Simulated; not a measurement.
## Single-point calculation, with input and output: CoO

- system: CoO (Fm-3m, 2 atoms in the cell)
- method: DFT PBE+U, scalar-relativistic, plane waves, PAW, Ueff = 3.32 eV on Co d, spin-polarised

The structure was built on a prototype by a generator; it need not be a known phase. Figures and captions count atoms from 1; the log counts them from 0 in places.

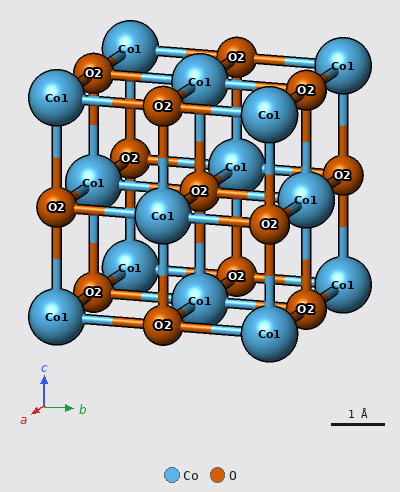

**Figure 1.** The structure as given in the input (ball-and-stick view of the cell 4 times as large as that of the calculation, set on its symmetry axes, seen slightly off an axis; atoms are numbered from 1 in the order of the input).

Input file
```yaml
crystal:
  lattice:
    - [0.0, 2.135498164, 2.135498164]
    - [2.135498164, 0.0, 2.135498164]
    - [2.135498164, 2.135498164, 0.0]
  atoms:
    - { symbol: Co, position: [0.0, 0.0, 0.0], spin: 2.79 }
    - { symbol: O, position: [0.5, 0.5, 0.5], spin: 0.28 }
basis:
  ecutwfc: 420
kpoints:
  mp_grid: { grid: [16, 16, 16] }
  band_path:
    path:
      - [0.0, 0.0, 0.0]
      - [0.5, 0.0, 0.5]
      - [0.625, 0.25, 0.625]
      - [0.375, 0.375, 0.75]
      - [0.5, 0.5, 0.5]
      - [0.5, 0.25, 0.75]
    npoints: 1
hamiltonian:
  xc: pbe
  hubbard: { sites: [{ species: Co, l: d, u_eff: 3.32 }] }
scf:
  occupations: { method: gaussian, width: 0.1 }
  n_extra_bands: 4
output:
  forces: true
  stress: true
  eigenvalues: true
  populations: true
magnetization:
  spin_polarized: true
```

Machine: 1 thread of Intel Xeon @ 2.70GHz, 189 GiB of memory available, shared host.

Launch command:
```bash
dft run input.yaml --threads 1 --pin off --max-ram 2560MiB --backend cpu --events-out ev --progress --plain --runs-dir out
```

Log
```
Warning: the band count 16 (scf.n_extra_bands) hosts the net moment |M| = 3.0700 μB (N_el = 23) but caps the reachable moment at 2·n_bands − N_el = 9.0000 μB, below the 18 bands that the automatic rule leaves for it — a moment growing past the seed, or the majority channel's smearing tail, pins there with fewer empty majority states than that count leaves; raise or omit scf.n_extra_bands unless the cap is intended
Co: projections on atomic orbitals take those of the free atom [Ne] 3s2 3p6 3d7 4s2, of charge +0.00 (hamiltonian.pseudopotentials.projection_atoms); the dataset's partial waves leave at most 1.4e-6 of an orbital's norm unspanned inside its sphere
O: projections on atomic orbitals take those of the free atom [He] 2s2 2p4, of charge +0.00 (hamiltonian.pseudopotentials.projection_atoms); the dataset's partial waves leave at most 1.9e-8 of an orbital's norm unspanned inside its sphere
scf.n_extra_bands = 4 over 12 filled bands (N_el = 23.0): the run solves 16 bands
Engine: dft, x86_64-unknown-linux-gnu
Pseudopotentials: kind: paw
Pseudopotential: Co, paw, valence charge 17, recommended cutoff 420 eV (normal), Co.paw
Pseudopotential: O, paw, valence charge 6, recommended cutoff 420 eV (normal), O.paw
Functional definition: PBE
  parameter kappa = 0.804
  parameter beta = 0.06672455060314922
  exchange = pbe_x(kappa = kappa, mu = beta*pi^2/3)
  correlation = pbe_c(beta = beta)
Crystal: 2 atoms, lattice volume = 19.477 Å³
Basis set: ecut = 420 eV, 339 PW (Γ), exchange–correlation on 48×48×48 points (8 copies of the dense FFT grid, shifted against one another)
Bands: 16, of which v1, the nominal top of the filled ones, is band 12 counted from 1 (11 counted from 0)
Symmetry: 48 space group operations
Space group: Fm-3m (ITA 225), of the structure as read, at distance tolerance 2.7e-5 Å
Magnetic group: BNS 225.116 (UNI 1618), of the structure as read, at distance tolerance 2.7e-5 Å
k-points: 145 of 4096
Non-local potential: Co, projectors of the file, l = 0: 3, l = 1: 2, l = 2: 3, l = 3: 1
Non-local potential: O, projectors of the file, l = 0: 2, l = 1: 2, l = 2: 1
PAW form: soft (Blöchl's): semilocal exchange-correlation on the pseudo side does not see the compensation charge
PAW one-centre angular grid: Co, 590 points (default); XC on 64 Gauss nodes
PAW one-centre angular grid: O, 110 points (default); XC on 64 Gauss nodes
Initial density: superposition of atomic densities (chi_scale 0.1, normalization cell, long waves kept (reshape's long-wave potential 0.00 eV rms))
Starting moments: Σ|m| = 3.07 μB on 2 of 2 sites
Initial wavefunctions: pseudopotential atomic-orbital guess
Functional: x = pbe(κ = 0.804, μ = 0.2195149727645171), c = pbe(β = 0.06672455060314922)
SCF iter   1: F=—  HF=-5692.141926 eV  |F-HF|=—  |Δ(HF+E_count)|=         —  Δρ=3.41e-1 (↑1.20e-1 ↓3.41e-1)  dr2=3.05e1  dr2_m=3.06e0  M=1.666 μB ∫|m|=1.666 μB  β_m=0.30  ethr=3.10e-3  ⟨swp⟩=4.8  Hψ=19337  notcnv=0
preconditioner: auto → none  [metal: Δε(μ)=0.001 eV  Ē_g=12.977 eV  σ=0.100 eV  W_gap=0.00  n_scr=8 (ndim 8)  ℏωp=32.6 eV  f_vac=0.000  D(μ)=4.05/eV (n_scr^D=64)  sad-step TF]
SCF iter   2: F=—  HF=-5690.189671 eV  |F-HF|=—  |Δ(HF+E_count)|=    1.95e0  Δρ=1.30e-1 (↑5.48e-2 ↓1.30e-1)  dr2=1.82e0  dr2_m=9.02e-1  M=3.000 μB ∫|m|=3.002 μB  β_m=0.30  ethr=3.10e-3  ⟨swp⟩=3.0  Hψ=12580  notcnv=0  defer=91
SCF iter   3: F=—  HF=-5690.161244 eV  |F-HF|=—  |Δ(HF+E_count)|=   2.84e-2  Δρ=7.88e-2 (↑3.47e-2 ↓7.88e-2)  dr2=3.88e-1  dr2_m=4.35e-1  M=3.000 μB ∫|m|=3.003 μB  β_m=1.00  ethr=3.10e-3  ⟨swp⟩=2.2  Hψ=9622  notcnv=0  defer=101
SCF iter   4: F=—  HF=-5690.240629 eV  |F-HF|=—  |Δ(HF+E_count)|=   7.94e-2  Δρ=1.22e-2 (↑8.60e-3 ↓1.22e-2)  dr2=1.80e-2  dr2_m=2.16e-3  M=2.987 μB ∫|m|=2.997 μB  β_m=0.30  ethr=1.69e-3  ⟨swp⟩=2.5  Hψ=10840  notcnv=0  defer=132
SCF iter   5: F=—  HF=-5690.415701 eV  |F-HF|=—  |Δ(HF+E_count)|=   1.75e-1  Δρ=1.34e-2 (↑5.84e-3 ↓1.34e-2)  dr2=4.82e-2  dr2_m=4.14e-3  M=3.000 μB ∫|m|=3.013 μB  β_m=0.30  ethr=7.82e-5  ⟨swp⟩=2.0  Hψ=9465  notcnv=0  defer=142
SCF iter   6: F=—  HF=-5690.492404 eV  |F-HF|=—  |Δ(HF+E_count)|=   7.67e-2  Δρ=8.30e-3 (↑3.01e-3 ↓8.30e-3)  dr2=1.84e-2  dr2_m=2.20e-3  M=2.999 μB ∫|m|=3.013 μB  β_m=0.30  ethr=7.82e-5  ⟨swp⟩=2.0  Hψ=8271  notcnv=0  defer=141
SCF iter   7: F=—  HF=-5690.531055 eV  |F-HF|=—  |Δ(HF+E_count)|=   3.87e-2  Δρ=3.17e-3 (↑1.12e-3 ↓3.17e-3)  dr2=1.55e-3  dr2_m=5.87e-4  M=2.991 μB ∫|m|=3.005 μB  β_m=0.30  ethr=7.82e-5  ⟨swp⟩=1.1  Hψ=5686  notcnv=0  defer=142
Mixer restart at iter 7: flushing history
spin-set hold released at iteration 7 (site moments contracting): the magnetisation degrees of freedom join the quasi-Newton model from the next iteration; the mixer history was flushed
SCF iter   8: F=—  HF=-5690.552602 eV  |F-HF|=—  |Δ(HF+E_count)|=   2.15e-2  Δρ=2.12e-3 (↑1.01e-3 ↓2.12e-3)  dr2=5.04e-4  dr2_m=1.90e-4  M=2.976 μB ∫|m|=2.991 μB  β_m=0.57  ethr=6.75e-6  ⟨swp⟩=2.0  Hψ=7111  notcnv=0  defer=137
SCF iter   9: F=—  HF=-5690.584329 eV  |F-HF|=—  |Δ(HF+E_count)|=   3.17e-2  Δρ=1.30e-2 (↑5.15e-3 ↓1.30e-2)  dr2=4.73e-2  dr2_m=3.60e-3  M=2.995 μB ∫|m|=3.013 μB  β_m=0.33  ethr=2.19e-6  ⟨swp⟩=3.0  Hψ=10381  notcnv=0  defer=136  recentre
SCF iter  10: F=—  HF=-5690.576878 eV  |F-HF|=—  |Δ(HF+E_count)|=   7.45e-3  Δρ=2.25e-3 (↑1.61e-3 ↓2.25e-3)  dr2=3.96e-4  dr2_m=5.09e-4  M=2.953 μB ∫|m|=2.970 μB  β_m=0.70  ethr=2.19e-6  ⟨swp⟩=2.6  Hψ=10317  notcnv=0  defer=137
SCF iter  11: F=—  HF=-5690.578574 eV  |F-HF|=—  |Δ(HF+E_count)|=   1.70e-3  Δρ=3.01e-3 (↑1.49e-3 ↓3.01e-3)  dr2=1.07e-3  dr2_m=6.58e-4  M=2.926 μB ∫|m|=2.943 μB  β_m=0.85  ethr=1.72e-6  ⟨swp⟩=2.0  Hψ=7441  notcnv=0  defer=137
SCF iter  12: F=—  HF=-5690.578732 eV  |F-HF|=—  |Δ(HF+E_count)|=   1.58e-4  Δρ=1.13e-3 (↑1.13e-3 ↓8.42e-4)  dr2=4.30e-4  dr2_m=1.59e-5  M=2.902 μB ∫|m|=2.917 μB  β_m=0.69  ethr=1.72e-6  ⟨swp⟩=2.0  Hψ=7971  notcnv=0  defer=137
SCF iter  13: F=—  HF=-5690.578591 eV  |F-HF|=—  |Δ(HF+E_count)|=   1.41e-4  Δρ=3.68e-4 (↑3.68e-4 ↓3.39e-4)  dr2=2.01e-5  dr2_m=1.56e-5  M=2.906 μB ∫|m|=2.922 μB  β_m=0.68  ethr=1.72e-6  ⟨swp⟩=2.2  Hψ=7249  notcnv=0  defer=137
SCF iter  14: F=—  HF=-5690.578604 eV  |F-HF|=—  |Δ(HF+E_count)|=   1.31e-5  Δρ=7.73e-5 (↑4.42e-5 ↓7.73e-5)  dr2=8.81e-7  dr2_m=4.67e-7  M=2.912 μB ∫|m|=2.927 μB  β_m=0.84  ethr=8.75e-8  ⟨swp⟩=2.3  Hψ=6535  notcnv=0  defer=137
iter 15 met the thresholds in force, and the SCF goes on: an eigenvalue changes by 0.84 meV, over its tolerance of 0.50 meV (output.eigenvalues, Limitations)
SCF iter  15: F=-5690.578604 eV  HF=-5690.578604 eV  |F-HF|=3.52e-8  |Δ(HF+E_count)|=   2.67e-7  Δρ=1.78e-5 (↑3.59e-6 ↓1.78e-5)  dr2=5.18e-8  dr2_m=1.66e-8  M=2.912 μB ∫|m|=2.928 μB  β_m=0.92  ethr=4.35e-10  ⟨swp⟩=5.2  Hψ=20151  notcnv=0
SCF iter  16: F=-5690.578604 eV  HF=-5690.578604 eV  |F-HF|=9.55e-10  |Δ(HF+E_count)|=   6.33e-9  Δρ=5.15e-6 (↑5.15e-6 ↓4.47e-6)  dr2=2.69e-10  dr2_m=3.97e-9  M=2.912 μB ∫|m|=2.928 μB  ethr=2.25e-10  ⟨swp⟩=2.0  Hψ=14245  notcnv=0
SCF 1 converged in 16 iterations: F = -5690.578604 eV  dr2 = 2.69e-10
  greatest PAW one-centre occupation: 1.004 electrons in one spin orbital (limit 2), on the Co atom at site 0 (counted from 0), in its partial waves of l = 1
Symmetry: 12 space group operations
k-points: 417 of 4096
Initial density: read from a saved state, or passed on in memory by an earlier SCF of this step, an earlier step, the calling program or the single point that the run made first
Starting moments: Σ|m| = 3.07 μB on 2 of 2 sites; this step starts from the density that it was given
SCF iter   1: F=—  HF=-5691.160793 eV  |F-HF|=—  |Δ(HF+E_count)|=         —  Δρ=9.18e-2 (↑6.33e-3 ↓9.18e-2)  dr2=3.63e-1  dr2_m=3.79e-1  M=3.000 μB ∫|m|=3.007 μB  ethr=4.35e-6  ⟨swp⟩=1.0  Hψ=93738  notcnv=0
preconditioner: auto → none  [insulator: Δε(μ)=1.041 eV  Ē_g=13.241 eV  σ=0.100 eV  W_gap=1.00  n_scr=8 (ndim 8)  ℏωp=32.6 eV  f_vac=0.000  D(μ)=0.00/eV (n_scr^D=0)  ε∞_Penn≈7.1]
SCF iter   2: F=—  HF=-5691.402243 eV  |F-HF|=—  |Δ(HF+E_count)|=         —  Δρ=6.44e-3 (↑5.89e-3 ↓6.44e-3)  dr2=1.87e-2  dr2_m=2.98e-4  M=3.000 μB ∫|m|=3.007 μB  ethr=4.35e-6  ⟨swp⟩=1.1  Hψ=78228  notcnv=0
SCF iter   3: F=—  HF=-5691.399420 eV  |F-HF|=—  |Δ(HF+E_count)|=   2.82e-3  Δρ=1.77e-3 (↑1.77e-3 ↓1.54e-3)  dr2=7.47e-4  dr2_m=4.52e-5  M=3.000 μB ∫|m|=3.008 μB  ethr=4.35e-6  ⟨swp⟩=1.0  Hψ=42429  notcnv=0
SCF iter   4: F=—  HF=-5691.399166 eV  |F-HF|=—  |Δ(HF+E_count)|=   2.53e-4  Δρ=2.30e-4 (↑1.49e-4 ↓2.30e-4)  dr2=6.99e-6  dr2_m=3.00e-6  M=3.000 μB ∫|m|=3.008 μB  ethr=3.25e-6  ⟨swp⟩=1.0  Hψ=30024  notcnv=0
SCF iter   5: F=—  HF=-5691.399179 eV  |F-HF|=—  |Δ(HF+E_count)|=   1.25e-5  Δρ=2.92e-5 (↑2.52e-5 ↓2.92e-5)  dr2=3.55e-7  dr2_m=1.74e-8  M=3.000 μB ∫|m|=3.008 μB  ethr=3.04e-8  ⟨swp⟩=1.0  Hψ=38614  notcnv=0
SCF iter   6: F=-5691.399179 eV  HF=-5691.399179 eV  |F-HF|=8.92e-10  |Δ(HF+E_count)|=   2.86e-8  Δρ=1.74e-6 (↑1.25e-6 ↓1.74e-6)  dr2=1.17e-9  dr2_m=4.68e-11  M=3.000 μB ∫|m|=3.008 μB  ethr=4.35e-10  ⟨swp⟩=1.0  Hψ=30079  notcnv=0
SCF iter   7: F=-5691.399179 eV  HF=-5691.399179 eV  |F-HF|=9.29e-10  |Δ(HF+E_count)|=  8.00e-11  Δρ=1.76e-6 (↑1.28e-6 ↓1.76e-6)  dr2=1.20e-9  dr2_m=4.93e-11  M=3.000 μB ∫|m|=3.008 μB  ethr=5.09e-12  ⟨swp⟩=1.0  Hψ=43907  notcnv=0
SCF 2 converged in 7 iterations: F = -5691.399179 eV  dr2 = 1.20e-9
iter 1 solved again at ethr=1.06e-8 eV; its pass at ethr=3.10e-3 eV (dr2=2.44e-6 eV) is discarded
SCF iter   1: F=—  HF=-5691.399179 eV  |F-HF|=—  |Δ(HF+E_count)|=         —  Δρ=1.98e-6 (↑1.34e-6 ↓1.98e-6)  dr2=1.43e-9  dr2_m=7.56e-11  M=3.000 μB ∫|m|=3.008 μB  β_m=0.30  ethr=1.06e-8  ⟨swp⟩=3.6  Hψ=101234  notcnv=0
preconditioner: auto → none  [insulator: Δε(μ)=1.278 eV  Ē_g=13.312 eV  σ=0.100 eV  W_gap=1.00  n_scr=8 (ndim 8)  ℏωp=32.6 eV  f_vac=0.000  D(μ)=0.00/eV (n_scr^D=0)  ε∞_Penn≈7.0]
SCF iter   2: F=-5691.399179 eV  HF=-5691.399179 eV  |F-HF|=5.82e-11  |Δ(HF+E_count)|=  9.68e-10  Δρ=7.38e-7 (↑7.38e-7 ↓6.51e-7)  dr2=1.53e-10  dr2_m=1.29e-11  M=3.000 μB ∫|m|=3.008 μB  ethr=6.20e-12  ⟨swp⟩=4.3  Hψ=39339  notcnv=0
SCF 3 converged in 2 iterations: F = -5691.399179 eV  dr2 = 1.53e-10
Symmetry: 4 space group operations
k-points: 1098 of 4096
Initial wavefunctions: those read from a saved state, or passed on in memory by an earlier step or the calling program
iter 1 solved again at ethr=1.00e-12 eV; its pass at ethr=4.35e-6 eV (dr2=1.51e-10 eV) is discarded
SCF iter   1: F=—  HF=-5691.399179 eV  |F-HF|=—  |Δ(HF+E_count)|=         —  Δρ=7.33e-7 (↑7.33e-7 ↓6.51e-7)  dr2=1.51e-10  dr2_m=1.28e-11  M=3.000 μB ∫|m|=3.008 μB  ethr=1.00e-12  ⟨swp⟩=1.0  Hψ=208647  notcnv=0
SCF iter   2: F=-5691.399179 eV  HF=-5691.399179 eV  |F-HF|=8.67e-10  |Δ(HF+E_count)|=  2.47e-10  Δρ=1.53e-6 (↑1.12e-6 ↓1.53e-6)  dr2=8.67e-10  dr2_m=1.31e-11  M=3.000 μB ∫|m|=3.008 μB  ethr=1.00e-12  ⟨swp⟩=1.0  Hψ=175379  notcnv=0
SCF 4 converged in 2 iterations: F = -5691.399179 eV  dr2 = 8.67e-10
NSCF: frozen V_eff on 6 k-points
SCF converged after 2 iterations
Magnetization: 3.0000 μB (13.0000 up, 10.0000 down)
Absolute magnetization: 3.0058 μB (∫|ρ↑−ρ↓|, with the PAW one-centre terms)
Spin contamination: 0.0032 ħ² per cell (⟨S²⟩ above its minimum at these occupations)
Per-site moments (μB) at R_I (Å): [(2.602732107474287, 0.88089299265), (0.22978666049453186, 0.88089299265)]
Free energy (F): -5691.399179 eV
Harris-Foulkes:  -5691.399179 eV  (|F-HF|=5.82e-11)
Internal energy: -5691.399179 eV  (E = F + TS)
E sigma→0 (E₀):  -5691.399179 eV
Fermi energy:    13.982017 eV
--- Per-component energies (eV) ---
  E_band       = -320.084547
  E_kinetic    = 617.059212
  E_local      = -3444.034761  (includes V_loc(G=0)·N_el)
  E_nonlocal   = 514.731120
  E_hartree    = 1412.869299
  E_xc         = -228.753744
  E_vxc        = -293.938063  (∫ρ·V_xc dr)
  E_hubbard    = 0.512846  (on-site DFT+U / exact-exchange correction)
  E_vhub       = -11.060148  (the Hubbard potential's part of the band-sum identity)
  E_paw        = -1677.135059  (= ΣΔE_a)
  E_vpaw       = -528.583609  (= ΣTr[D̂ρ^β])
  E_aug_tail   = 0.002334  (compensation charges beyond the density's cutoff)
  E_ewald      = -2886.650427
  E_smearing   = -0.000000  (= −TS)
  E_closure    = 0.000000  (closes the sum)
  Σ components = -5691.399179   (vs F -5691.399179, Δ=0.00e0)
--- Forces (eV/Å), atoms counted from 1 ---
  atom   1  Co     0.00000000     0.00000000    -0.00000000
  atom   2  O      0.00000000     0.00000000     0.00000000
  max |Σ_I F_I| component: 5.05e-29 eV/Å
--- Stress (GPa, compression-positive) ---
        7.057349      -0.675497      -0.675497
       -0.675497       7.057349      -0.675497
       -0.675497      -0.675497       7.057349
  P = ⅓ Tr σ = 7.0573 GPa (70.573 kbar)
--- Band table (eV; the first three rows and the last of 834) ---
  k-point 0 ↑: bands = ["-83.4130", "-47.1936", "-46.4092", "-46.4092", "-6.1245", "7.9245", "8.5692", "8.5692", "9.2068", "9.2068", "10.9407", "11.0056", "11.0056", "14.6579", "30.3568", "31.3773"]
  k-point 1 ↑: bands = ["-83.4130", "-47.1939", "-46.4105", "-46.4094", "-6.0826", "7.9223", "8.4609", "8.4688", "9.1199", "9.2000", "10.7948", "11.0864", "11.1534", "14.9781", "29.4118", "31.2771"]
  k-point 2 ↑: bands = ["-83.4127", "-47.1948", "-46.4141", "-46.4100", "-5.9609", "7.8632", "8.1974", "8.2341", "8.8155", "9.2334", "10.4751", "11.4268", "11.5119", "15.7235", "27.9226", "30.7779"]
  k-point 416 ↓: bands = ["-80.1328", "-43.6917", "-43.3765", "-43.3765", "-4.4540", "6.5265", "9.6362", "9.6362", "11.5960", "11.5960", "15.7264", "17.4398", "17.4398", "19.0973", "23.9421", "27.4956"]
Occupation matrices written to [file]
--- Löwdin populations: 2 sites ---
  site symbol       q [e]    m [muB]
     0     Co     15.8028     2.7008
     1      O      7.0700     0.2939
  spilling = 0.005533 (of n_electrons = 23.000000)
```

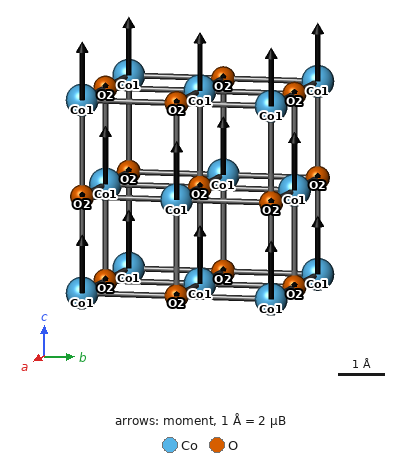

**Figure 2.** Magnetic moments of the sites as black arrows (ball-and-stick view of the cell 4 times as large as that of the calculation, set on its symmetry axes, seen slightly off an axis; atoms are numbered from 1 in the order of the input); small moments hardly show. The run is collinear, so the axis drawn is arbitrary. Site moments: Co1 (2.60 μB); O2 (0.23 μB). They are counted near the atoms and needn't add up to the moment of the cell.

Results in brief

```json
{"quantity": "outcome", "value": "converged"}
{"quantity": "space group (tolerance 0.01 Å)", "value": "Fm-3m (225)"}
{"quantity": "electrons treated", "value": "23"}
{"quantity": "free energy", "value": "−5691.3992 eV"}
{"quantity": "Fermi energy", "value": "13.982 eV"}
{"quantity": "gap on the k-point mesh", "value": "1.28 eV"}
{"quantity": "gap on the band path", "value": "1.31 eV"}
{"quantity": "net moment of the cell", "value": "3.00 μB"}
{"quantity": "integrated absolute moment", "value": "3.01 μB"}
{"quantity": "pressure", "value": "7.06 GPa"}
{"quantity": "largest force (length of the vector)", "value": "under 0.001 eV/Å"}
{"quantity": "wall time", "value": "2.1 min"}
{"quantity": "peak memory", "value": "1 GiB"}
```

Remarks

The electronic state found may not be the lowest one. Notes on the run: the search outside the symmetry group is no proof of a minimum. The cell is under a pressure of 7.1 GPa at this level, so it is not at its equilibrium volume.
